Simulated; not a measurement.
# LiF (001) on Pd(100): work function and capacitance, part 2 of 5

Wanted: Δφ, ε and EOT of LiF (001) on Pd(100).

Plane-wave DFT, PBE-D3(BJ), built-in PAW.

So far, work function, upper face (eV): step 2 (the bare metal) 5.03.

## (3) Film on the metal, relaxed, 6 atoms, units 1

System of this step: 1 unit of LiF (001) on Pd(100). The cell holds 6 atoms: 4 Pd, 1 Li and 1 F. Its edges and angles: a = 2.850 Å, b = 2.850 Å, c = 25.730 Å, α = 90.0°, β = 90.0°, γ = 90.0°. Regions: metal, 4 atoms (4 Pd); film, 2 atoms (1 Li and 1 F). Vacuum lies along c.

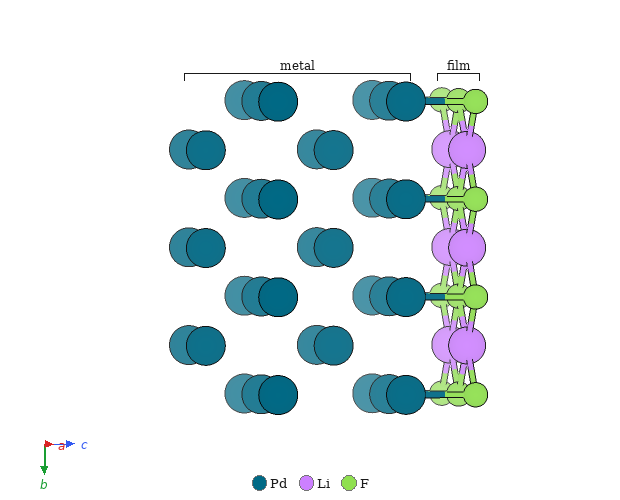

The cell of this step (palladium blue, lithium purple, fluorine green). 2×3×1 cells are drawn. Some periodic images of atoms are drawn too.

The structure is relaxed first, because levels and dipoles at a surface follow the positions of the outer atoms.

input.yaml reads:

```yaml
crystal:
  lattice:
    - [2.84964033, 0.0, 0.0]
    - [0.0, 2.84964033, 0.0]
    - [0.0, 0.0, 25.7302648962]
  atoms:
    - { symbol: Pd, position: [0.5, 0.5, 0.3497826406] }
    - { symbol: Pd, position: [0.0, 0.0, 0.4232663367] }
    - { symbol: Pd, position: [0.5, 0.5, 0.4967500328] }
    - { symbol: Pd, position: [0.0, 0.0, 0.5702337289] }
    - { symbol: Li, position: [0.5, 0.5, 0.6502173594] }
    - { symbol: F, position: [0.0, 0.0, 0.6502173594] }
kpoints:
  mp_grid: { grid: [12, 12, 1] }
hamiltonian:
  xc: pbe
  dispersion: d3bj
scf:
  occupations: { method: fermi_dirac, width: 0.1 }
  convergence: { dr2_threshold: 1.0e-09 }
efield:
  axis: 3
  dipole_correction: true
  ramp_position: 0.97
  ramp_width: 0.06
relax:
  f_tol: 0.01
  max_steps: 90
  constraints: [{ sites: [0, 1] }]
output:
  write_potential: true
  write_density: true
  volumetric_format: npy
```

Started as:

```
> dft run input.yaml --threads 4 --pin off --max-ram 8192MiB --backend cpu --events-out ev --progress --plain --runs-dir out
```

Numbers of over 12 decimals in the logs are rounded to 6 here.

Log:

```text
[...]
Crystal: 6 atoms, lattice volume = 208.941 Å³
Basis set: ecut = 420 eV, 4113 PW (Γ), exchange–correlation on 40×40×360 points (8 copies of the dense FFT grid, shifted against one another)
Bands: 50, of which v1, the nominal top of the filled ones, is band 41 counted from 1 (40 counted from 0)
Symmetry: 8 space group operations
[...]
k-points: 28 of 144
[...]
SCF iter   1: F=—  HF=-28907.616015 eV  |F-HF|=—  |Δ(HF+E_count)|=         —  Δρ=6.01e-3  dr2=3.43e-1  ethr=1.77e-3  p=0.145 e·Å  D=1.25e-1 V/Å  ΔV_dip=-3.23 eV  dr2_dipole=6.49e-3  V_vac-E_F(+/−)=1.56/4.78 eV  ⟨swp⟩=8.4  Hψ=5928  notcnv=0  defer=14
[...]
SCF iter  14: F=-28907.608390 eV  HF=-28907.608390 eV  |F-HF|=1.88e-9  |Δ(HF+E_count)|=   1.62e-9  Δρ=4.26e-7  dr2=7.24e-10  ethr=1.22e-12  p=0.149 e·Å  D=1.29e-1 V/Å  ΔV_dip=-3.32 eV  dr2_dipole=2.92e-11  V_vac-E_F(+/−)=1.73/5.05 eV  ⟨swp⟩=8.0  Hψ=7823  notcnv=0
SCF 1 converged in 14 iterations: F = -28907.608390 eV  dr2 = 7.24e-10
[...]
relax step   1: F+E_penalty+E_count = -28907.60838997 eV  Δ(F+E_penalty+E_count) = +0.000e0 eV  max|allowed force component| = 3.050e0 eV/Å  Δτ_max = 0.0000 Å  (14 SCF iters, accepted)
[...]
SCF iter  14: F=-28907.927893 eV  HF=-28907.927893 eV  |F-HF|=1.83e-8  |Δ(HF+E_count)|=   1.42e-8  Δρ=3.95e-7  dr2=6.71e-10  ethr=1.22e-12  p=0.072 e·Å  D=6.26e-2 V/Å  ΔV_dip=-1.61 eV  dr2_dipole=1.22e-13  V_vac-E_F(+/−)=3.42/5.03 eV  ⟨swp⟩=8.0  Hψ=8013  notcnv=0
SCF 2 converged in 14 iterations: F = -28907.927893 eV  dr2 = 6.71e-10
relax step   2: F+E_penalty+E_count = -28907.92789296 eV  Δ(F+E_penalty+E_count) = -3.195e-1 eV  max|allowed force component| = 1.181e0 eV/Å  Δτ_max = 0.0948 Å  (14 SCF iters, accepted)
[...]
SCF iter  13: F=-28908.036348 eV  HF=-28908.036348 eV  |F-HF|=5.35e-10  |Δ(HF+E_count)|=   1.99e-9  Δρ=4.34e-7  dr2=7.35e-10  ethr=1.22e-12  p=0.037 e·Å  D=3.24e-2 V/Å  ΔV_dip=-0.83 eV  dr2_dipole=1.07e-11  V_vac-E_F(+/−)=4.19/5.03 eV  ⟨swp⟩=7.9  Hψ=7601  notcnv=0
SCF 3 converged in 13 iterations: F = -28908.036348 eV  dr2 = 7.35e-10
relax step   3: F+E_penalty+E_count = -28908.03634787 eV  Δ(F+E_penalty+E_count) = -1.085e-1 eV  max|allowed force component| = 3.177e-1 eV/Å  Δτ_max = 0.1235 Å  (13 SCF iters, accepted)
[...]
relax step   4: F+E_penalty+E_count = -28908.07376673 eV  Δ(F+E_penalty+E_count) = -3.742e-2 eV  max|allowed force component| = 7.729e-2 eV/Å  Δτ_max = 0.1939 Å  (13 SCF iters, accepted)
SCF iter   1: F=—  HF=-28908.085581 eV  |F-HF|=—  |Δ(HF+E_count)|=         —  Δρ=2.92e-3  dr2=1.15e-1  ethr=1.17e-3  p=0.038 e·Å  D=3.25e-2 V/Å  ΔV_dip=-0.84 eV  dr2_dipole=2.30e-2  V_vac-E_F(+/−)=4.18/5.02 eV  ⟨swp⟩=4.0  Hψ=3129  notcnv=0  defer=59
[...]
SCF iter  13: F=-28908.077311 eV  HF=-28908.077311 eV  |F-HF|=1.48e-9  |Δ(HF+E_count)|=   5.89e-9  Δρ=3.10e-7  dr2=4.39e-10  ethr=1.22e-12  p=0.039 e·Å  D=3.34e-2 V/Å  ΔV_dip=-0.86 eV  dr2_dipole=1.02e-12  V_vac-E_F(+/−)=4.17/5.03 eV  ⟨swp⟩=7.7  Hψ=7515  notcnv=0
SCF 5 converged in 13 iterations: F = -28908.077311 eV  dr2 = 4.39e-10
relax step   5: F+E_penalty+E_count = -28908.07731110 eV  Δ(F+E_penalty+E_count) = -3.544e-3 eV  max|allowed force component| = 9.155e-3 eV/Å  Δτ_max = 0.0895 Å  (13 SCF iters, accepted)
NSCF: frozen V_eff on 28 k-points
[...]
WARN: The output density's exchange-correlation potential varies sharply where the density is thin. Do not read a vacuum level from v_tot or v_xc, or from such a field of the output density. On a cell that repeats whose density bears no net charge and no dipole along the vacuum's axis use v_es (v_loc + v_h of the components); under efield.dipole_correction with no amplitude use v_es + v_field, which holds any externa [...]
SCF converged after 13 iterations
Free energy (F): -28908.077311 eV
[...]
Internal energy: -28907.817410 eV  (E = F + TS)
E sigma→0 (E₀):  -28907.947361 eV
Entropy (-TS):   -0.259901 eV (-43.317 meV/atom)
Fermi energy:    3.026641 eV
Dipole field:    D = 0.033426 V/Å  (p = 0.038596 e·Å, saw-weighted, corrected)
Work function:   Φ+ = 4.1700 eV   Φ− = 5.0300 eV
[...]
--- Forces (eV/Å), atoms counted from 1 ---
  atom   1  Pd    -0.00000000     0.00000000     0.23245669
  atom   2  Pd    -0.00000000     0.00000000    -0.23176987
  atom   3  Pd     0.00000000     0.00000000    -0.00726597
  atom   4  Pd     0.00000000     0.00000000    -0.00037697
  atom   5  Li    -0.00000000     0.00000000    -0.00220134
  atom   6  F      0.00000000     0.00000000     0.00915482
  max |Σ_I F_I| component: 2.64e-6 eV/Å
--- Band table (eV; the first three rows and the last of 28) ---
  k-point 0: bands = [... 37 lower, 2.3423, 2.3423, 2.6896, 2.7273, 2.9699, 3.0884, 3.0884, 4.6700, ... 5 higher]
  k-point 1: bands = [... 37 lower, 2.2168, 2.5053, 2.6209, 2.6250, 2.9242, 3.0860, 3.1311, 4.9637, ... 5 higher]
  k-point 2: bands = [... 37 lower, 2.1433, 2.2412, 2.4664, 2.5010, 2.9283, 3.1516, 3.5000, 5.6404, ... 5 higher]
  k-point 27: bands = [... 37 lower, 3.0149, 3.0424, 3.3408, 3.4334, 6.9700, 6.9700, 9.4508, 9.4508, ... 5 higher]
--- Relaxed structure (5 steps of the walk, 5 accepted, 0 SCFs on fresh bases) ---
  F+E_penalty+E_count = -28908.07731110 eV   max|allowed force component| = 9.155e-3 eV/Å
  atoms:
    - { symbol: Pd, position: [0.5, 0.5, 0.349783] }
    - { symbol: Pd, position: [0.0, 0.0, 0.4232663367] }
    - { symbol: Pd, position: [0.5, 0.5, 0.494497] }
    - { symbol: Pd, position: [0, 0.0, 0.566690] }
    - { symbol: Li, position: [0.5, 0.5, 0.661790] }
    - { symbol: F, position: [0, 0.0, 0.666612] }
```

Wall time 36 s (4 threads of Intel Xeon at 2.70GHz, shared host); peak memory 0.67 GiB.

Relaxation path:

| step | energy less that of the first step (eV) | largest force component (eV/Å) |
| --- | --- | --- |
| 1 | 0.0000 | 3.0500 |
| 2 | -0.3195 | 1.1813 |
| 3 | -0.4280 | 0.3177 |
| 4 | -0.4654 | 0.0773 |
| 5 | -0.4689 | 0.0092 |

The run keeps the 8 symmetry operations that it works with, so distortions that break them were not tested.

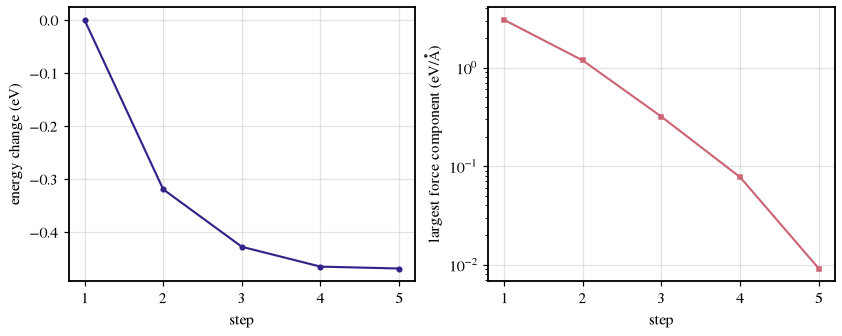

Energy and largest force along the relaxation.

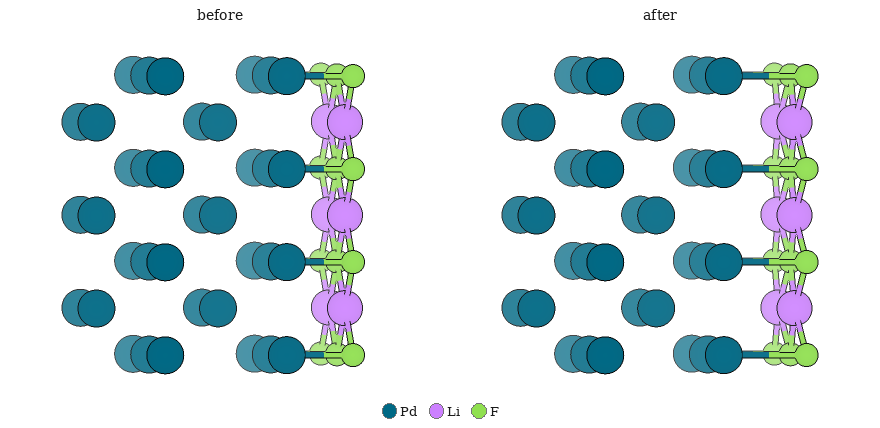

The structure before and after the relaxation, drawn at the same scale.

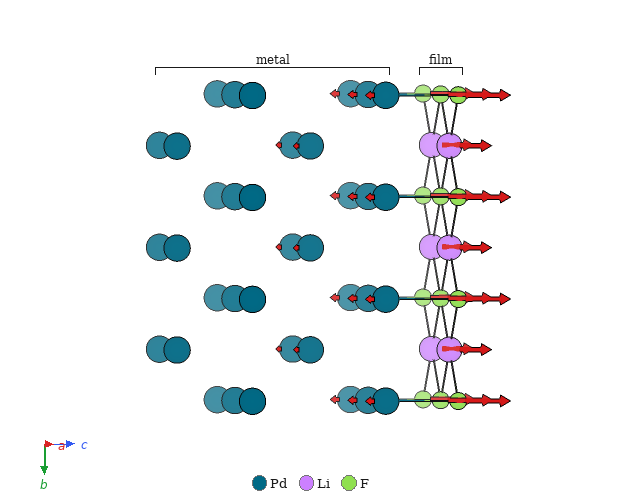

Displacements in the relaxation, exaggerated; the longest in the cell stands for 0.42 Å. 2×3×1 cells are drawn. Some periodic images of atoms are drawn too.

The atoms that moved most (Å):

| atom | dx | dy | dz | length |
| --- | --- | --- | --- | --- |
| F6 | 0.000 | 0.000 | 0.422 | 0.422 |
| Li5 | 0.000 | 0.000 | 0.298 | 0.298 |
| Pd4 | 0.000 | 0.000 | -0.091 | 0.091 |
| Pd3 | 0.000 | 0.000 | -0.058 | 0.058 |

Final coordinates:

```cif
data_structure
_symmetry_space_group_name_H-M 'P 1'
_symmetry_Int_Tables_number 1
_cell_length_a 2.8496
_cell_length_b 2.8496
_cell_length_c 25.7303
_cell_angle_alpha 90.000
_cell_angle_beta 90.000
_cell_angle_gamma 90.000
_cell_volume 208.94
loop_
_atom_site_label
_atom_site_type_symbol
_atom_site_fract_x
_atom_site_fract_y
_atom_site_fract_z
_atom_site_occupancy
Pd1 Pd 0.50000 0.50000 0.34978 1
Pd2 Pd 0.00000 0.00000 0.42327 1
Pd3 Pd 0.50000 0.50000 0.49450 1
Pd4 Pd 0.00000 0.00000 0.56669 1
Li5 Li 0.50000 0.50000 0.66179 1
F6 F 0.00000 0.00000 0.66661 1
```

This step gave:

- energy at zero smearing: -28907.9474 eV
- work function, upper face: 4.170 eV
- work function, lower face: 5.030 eV
- dipole along the normal: 0.03860 e·Å
- step between the vacuum levels: -0.8600 eV

Running mean over 1.891 and then 2.015 Å of the planar mean; the ramp of the sawtooth is left out. Electron's electrostatic potential energy less the Fermi level against z:

| z (Å) | electron's electrostatic potential energy less the Fermi level (eV) |
| --- | --- |
| 4 | 5.03 |
| 5 | 5.02 |
| 6 | 4.94 |
| 7 | 3.66 |
| 8 | -1.31 |
| 9 | -6.41 |
| 10 | -7.86 |
| 11 | -8.22 |
| 12 | -8.40 |
| 13 | -8.25 |
| 14 | -7.89 |
| 15 | -5.41 |
| 16 | -2.79 |
| 17 | -2.28 |
| 18 | 0.238 |
| 19 | 3.42 |
| 20 | 4.15 |
| 21 | 4.17 |
| 22 | 4.17 |

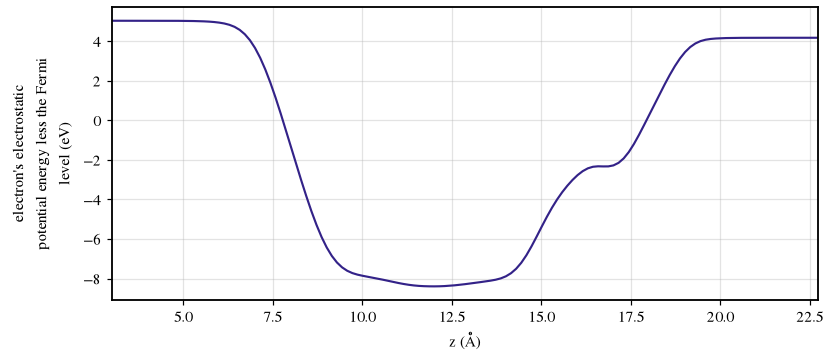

Electron's electrostatic potential energy less the Fermi level, plotted against z.

The relaxation took 5 steps and lowered the energy by 0.47 eV; the largest force on the free atoms ends at 0.0092 eV/Å.

The work function is now 4.17 eV, -0.86 eV from the bare metal.

## (4) Atoms held, 6 atoms, units 1, field 0.1 V/Å

A sawtooth potential applies the field, turning back in the middle of the vacuum. With the dipole correction the typed value is the field outside the slab. The induced dipole is small, so the SCF threshold is tight.

input.yaml reads:

```yaml
crystal:
  lattice:
    - [2.84964033, 0.0, 0.0]
    - [0.0, 2.84964033, 0.0]
    - [0.0, 0.0, 25.7302648962]
  atoms:
    - { symbol: Pd, position: [0.5, 0.5, 0.3497826406] }
    - { symbol: Pd, position: [0.0, 0.0, 0.4232663367] }
    - { symbol: Pd, position: [0.5, 0.5, 0.4944965367] }
    - { symbol: Pd, position: [0.0, 0.0, 0.5666902045] }
    - { symbol: Li, position: [0.5, 0.5, 0.6617898361] }
    - { symbol: F, position: [0.0, 0.0, 0.6666117252] }
kpoints:
  mp_grid: { grid: [12, 12, 1] }
hamiltonian:
  xc: pbe
  dispersion: d3bj
scf:
  occupations: { method: fermi_dirac, width: 0.1 }
  convergence: { dr2_threshold: 1.0e-10 }
efield:
  axis: 3
  dipole_correction: true
  ramp_position: 0.9719
  ramp_width: 0.0634
  amplitude: 0.1
output:
  write_potential: true
  write_density: true
  volumetric_format: npy
```

Log:

```text
[...]
Crystal: 6 atoms, lattice volume = 208.941 Å³
Basis set: ecut = 420 eV, 4113 PW (Γ)
Bands: 50, of which v1, the nominal top of the filled ones, is band 41 counted from 1 (40 counted from 0)
Symmetry: 8 space group operations
[...]
k-points: 28 of 144
[...]
SCF iter   1: F=—  HF=-28914.953431 eV  |F-HF|=—  |Δ(HF+E_count)|=         —  Δρ=1.10e-1  dr2=6.33e1  ethr=3.10e-3  p=0.049 e·Å  D=4.22e-2 V/Å  ΔV_dip=-1.09 eV  dr2_dipole=9.04e0  V_vac-E_F(+/−)=3.38/2.12 eV  ⟨swp⟩=8.9  Hψ=6025  notcnv=0  defer=6
[...]
SCF iter  17: F=-28908.083314 eV  HF=-28908.083314 eV  |F-HF|=1.09e-10  |Δ(HF+E_count)|=  8.59e-10  Δρ=9.76e-8  dr2=4.37e-11  ethr=1.00e-12  p=0.083 e·Å  D=7.16e-2 V/Å  ΔV_dip=-1.84 eV  dr2_dipole=1.27e-11  V_vac-E_F(+/−)=4.87/4.37 eV  ⟨swp⟩=14.9  Hψ=5832  notcnv=0
SCF 1 converged in 17 iterations: F = -28908.083314 eV  dr2 = 4.37e-11
[...]
SCF converged after 17 iterations
Free energy (F): -28908.083314 eV
[...]
Internal energy: -28907.823308 eV  (E = F + TS)
E sigma→0 (E₀):  -28907.953311 eV
Entropy (-TS):   -0.260006 eV (-43.334 meV/atom)
Fermi energy:    2.990549 eV
Dipole field:    D = 0.071565 V/Å  (p = 0.082635 e·Å, saw-weighted, corrected)
Work function:   not extracted (applied field tilts the vacuum); planar V_es + V_field profile in the machine report
[...]
--- Band table (eV; the first three rows and the last of 28) ---
  k-point 0: bands = [... 37 lower, 2.3060, 2.3060, 2.6539, 2.6910, 2.9336, 3.0522, 3.0522, 4.6289, ... 5 higher]
  k-point 1: bands = [... 37 lower, 2.1790, 2.4690, 2.5860, 2.5887, 2.8880, 3.0493, 3.0949, 4.9227, ... 5 higher]
  k-point 2: bands = [... 37 lower, 2.1057, 2.2056, 2.4301, 2.4647, 2.8921, 3.1154, 3.4631, 5.5987, ... 5 higher]
  k-point 27: bands = [... 37 lower, 2.9787, 3.0065, 3.3045, 3.3969, 6.9342, 6.9342, 9.4149, 9.4149, ... 5 higher]
```

It took 13 s on 4 threads; peak memory 0.7 GiB; 48 s of CPU time.

This step gave:

```
energy at zero smearing : -28907.9533 eV
dipole along the normal : 0.08264 e·Å
```

The dipole is 0.0826 e·Å.

## (5) Single point, 6 atoms, units 1, field -0.1 V/Å

input.yaml, as its differences from that of step 4:

```diff
@@ -25,3 +25,3 @@
   ramp_width: 0.0634
-  amplitude: 0.1
+  amplitude: -0.1
 output:
```

Log:

```text
[...]
Crystal: 6 atoms, lattice volume = 208.941 Å³
Basis set: ecut = 420 eV, 4113 PW (Γ)
Bands: 50, of which v1, the nominal top of the filled ones, is band 41 counted from 1 (40 counted from 0)
Symmetry: 8 space group operations
[...]
k-points: 28 of 144
[...]
SCF iter   1: F=—  HF=-28914.918004 eV  |F-HF|=—  |Δ(HF+E_count)|=         —  Δρ=1.10e-1  dr2=6.64e1  ethr=3.10e-3  p=-0.049 e·Å  D=-4.22e-2 V/Å  ΔV_dip=1.09 eV  dr2_dipole=1.08e1  V_vac-E_F(+/−)=2.18/3.46 eV  ⟨swp⟩=8.9  Hψ=6040  notcnv=0  defer=6
[...]
SCF iter  17: F=-28908.075593 eV  HF=-28908.075593 eV  |F-HF|=5.46e-11  |Δ(HF+E_count)|=   1.63e-9  Δρ=9.79e-8  dr2=3.18e-11  ethr=1.00e-12  p=-0.005 e·Å  D=-4.68e-3 V/Å  ΔV_dip=0.12 eV  dr2_dipole=5.77e-12  V_vac-E_F(+/−)=3.40/5.64 eV  ⟨swp⟩=15.2  Hψ=5660  notcnv=0
SCF 1 converged in 17 iterations: F = -28908.075593 eV  dr2 = 3.18e-11
[...]
SCF converged after 17 iterations
Free energy (F): -28908.075593 eV
[...]
Internal energy: -28907.815790 eV  (E = F + TS)
E sigma→0 (E₀):  -28907.945692 eV
Entropy (-TS):   -0.259803 eV (-43.300 meV/atom)
Fermi energy:    3.067951 eV
Dipole field:    D = -0.004684 V/Å  (p = -0.005408 e·Å, saw-weighted, corrected)
Work function:   not extracted (applied field tilts the vacuum); planar V_es + V_field profile in the machine report
[...]
--- Band table (eV; the first three rows and the last of 28) ---
  k-point 0: bands = [... 37 lower, 2.3838, 2.3838, 2.7303, 2.7688, 3.0113, 3.1298, 3.1298, 4.7142, ... 5 higher]
  k-point 1: bands = [... 37 lower, 2.2598, 2.5469, 2.6610, 2.6665, 2.9656, 3.1277, 3.1725, 5.0074, ... 5 higher]
  k-point 2: bands = [... 37 lower, 2.1859, 2.2820, 2.5079, 2.5425, 2.9697, 3.1930, 3.5420, 5.6838, ... 5 higher]
  k-point 27: bands = [... 37 lower, 3.0563, 3.0836, 3.3822, 3.4751, 7.0110, 7.0110, 9.4920, 9.4920, ... 5 higher]
```

Wall time 13 s (4 threads); peak memory 0.71 GiB; 50 s of CPU time.

This step gave:

* energy at zero smearing: -28907.9457 eV
* dipole along the normal: -0.005408 e·Å

The dipole is -0.00541 e·Å.

## (6) Response with the atoms held, 6 atoms, units 1

This step: plane-wave DFT, PBE-D3(BJ), built-in PAW; a film on a metal in a field, atoms held.

The two fields give this film's response with the atoms held: the electronic part.

Numbers from this step:

```
equivalent conductor thickness p/(ε₀AE) : 9.810 Å
distance between the outer atoms        : 8.152 Å
vacuum-equivalent thickness             : -0.1313 Å
film thickness                          : 2.571 Å
```

Local field over the applied field, running mean. From the potentials at -0.1 and 0.1 V/Å; running mean over 1.891 and then 2.015 Å. Table of local field over applied field by z:

| z (Å) | local field over applied field |
| --- | --- |
| 6 | 0.925 |
| 8 | 0.317 |
| 10 | -0.00278 |
| 12 | 0.00157 |
| 14 | 0.0133 |
| 16 | 0.257 |
| 18 | 0.609 |
| 20 | 0.977 |

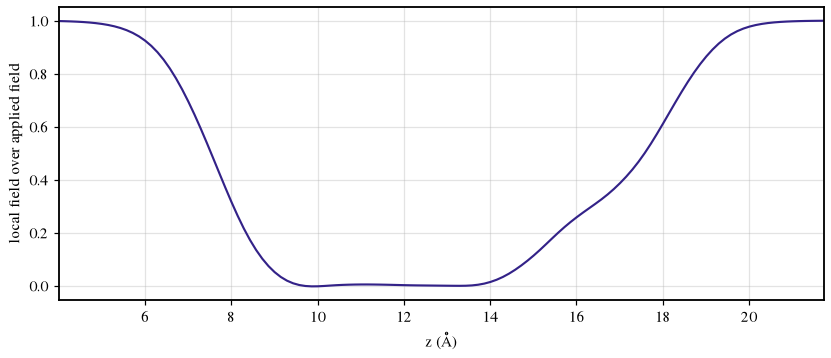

Local field over applied field against z.

The induced electron density oscillates, so the rows of the table below give means over windows of 2 Å about each position, cut where the curve ends. Its maxima inside the range that stand out by 2 % of the span (Å: e/Å³ per V/Å): 8.0: 0.00427, 9.0: 3.3e-4, 9.6: -1.4e-4, 10.6: 3.0e-4, 11.1: 2.6e-4, 13.3: 2.1e-4, 14.3: 5.8e-4, 14.9: 3.4e-4, 16.4: 0.00160, 17.2: 6.0e-5. Its minima: 8.7: -4.9e-4, 9.3: -3.7e-4, 10.0: -3.5e-4, 10.9: -1.6e-4, 12.4: -1.1e-4, 13.9: -2.1e-4, 14.6: -6.8e-4, 15.4: -0.00329, 17.0: -8.4e-4, 17.9: -0.00363.

Electrons, planar mean, per unit field. Table of induced electron density by z; means over each step:

| z (Å) | induced electron density (e/Å³ per V/Å) |
| --- | --- |
| 6 | 5.0e-4 |
| 8 | 0.00233 |
| 10 | -1.1e-4 |
| 12 | 1.4e-5 |
| 14 | 1.3e-5 |
| 16 | -7.7e-4 |
| 18 | -0.00183 |
| 20 | -1.5e-4 |

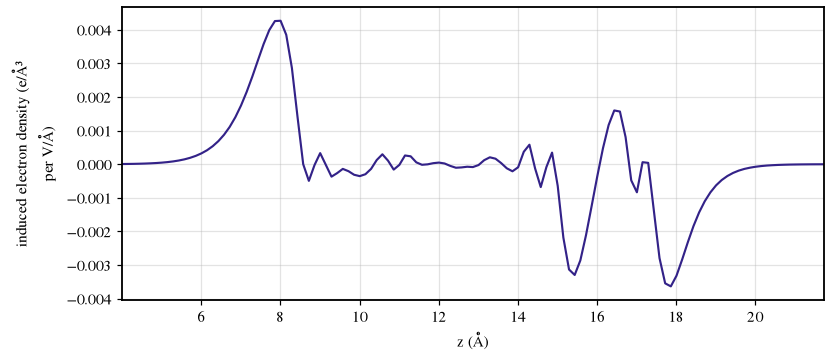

Induced electron density against z.

By hand: between -0.1 and 0.1 V/Å the dipole changes by 0.08804 e·Å, a slope of 0.4402 e·Å²/V. A perfect conductor of thickness t has p = ε₀AEt, so t = 180.95 × 0.4402 / 8.120 = 9.81 Å (e/ε₀ = 180.95 V·Å, A in Å²).

From the metal's top layer to the film's top atom it is 2.6 Å, gap included. Seen from far outside, the potential is that of a bare conductor whose surface lies 0.13 Å over the top atom: the vacuum-equivalent thickness, -0.13 Å.

(Continued in part 3 of 5.)

[Logs are printed without paths, hosts, clocks, repeated set-up lines and the standing remarks that a program may print on its own settings, such as how far it seeks lower states.]

[Hosts, paths, dates, database ids (printed as entryN), source tags and the programs' standing remarks are cut or masked in the printed files.]

[Maps of the electrostatic potential energy from the program leave out the sawtooth potential of an applied field or a dipole correction, so their vacuum need not be flat; planar profiles and work functions include it.]
